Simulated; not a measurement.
# The potential step between two gates: 2H-WSTe bilayer, 2H (AA')

Two oppositely charged gates put a neutral stack in a displacement field D. The voltage between them is D/ε₀ times an electrical distance, shorter than the real one because the stack screens.

**Method.** Plane waves with PAW datasets (the program's set soft_2), PBE-D3(BJ); isolated slab, charged sheets 5 Å from the outer atoms behind model barriers, atoms held. Voltages count from the uncharged case.

| run | D/ε₀ (V/nm) | step in an electron's potential, upper less lower gate (eV) |
| --- | --- | --- |
| run 1 | −1.810 | −1.482 |
| run 2 | 0.000 | 0.000 |
| run 3 | 0.905 | 0.716 |
| run 4 | 1.810 | 1.421 |
| run 5 | 2.714 | 2.119 |
| run 6 | 3.619 | ? |

Q: Estimate the withheld value from the rows shown.

A least-squares line through the 5 rows shown has slope 0.7960 and intercept −0.0213; no row lies more than 0.021 eV off it. The size of the slope, 0.796 nm, is the electrical distance; the sheets are 1.988 nm apart, and screening reaches beyond the outer atoms. At 3.619 it gives 0.7960 × 3.619 + (−0.0213) = 2.859 eV, beyond the rows fitted. Rounding and scatter of the rows alone allow about ±0.027 eV there.

The run itself gives 2.812 eV: a miss of −0.047 eV, or 1.7 % of the value. Screening changes with the field.

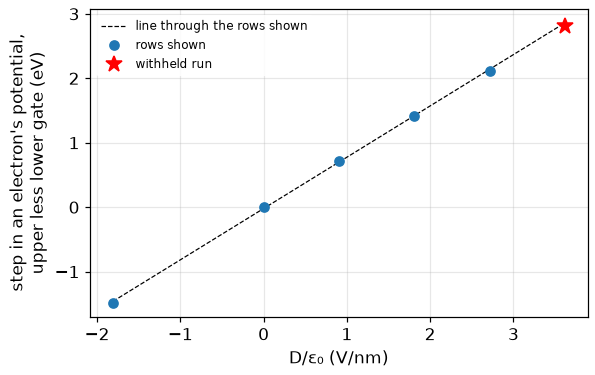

The fit and the withheld run.

Caveats: The gates are model sheets, not atoms. Spin-orbit coupling is left out, which changes the bands of elements this heavy.

Measured cost of this study's runs, whether or not they are used above (PBE-D3(BJ), TeWS, 6 atoms, cutoff 420 eV), all on 4 threads of Intel Xeon Platinum 8488C (Sapphire Rapids), shared host:

| run | k-mesh | runs | wall time |
| --- | --- | --- | --- |
| cell relaxation | 12×12×1 | 1 | 79 s |
| SCF, bands and DOS | 24×24×1 | 3 | 55 to 72 s each |
| SCF and bands | 24×24×1 | 3 | 57 to 59 s each |
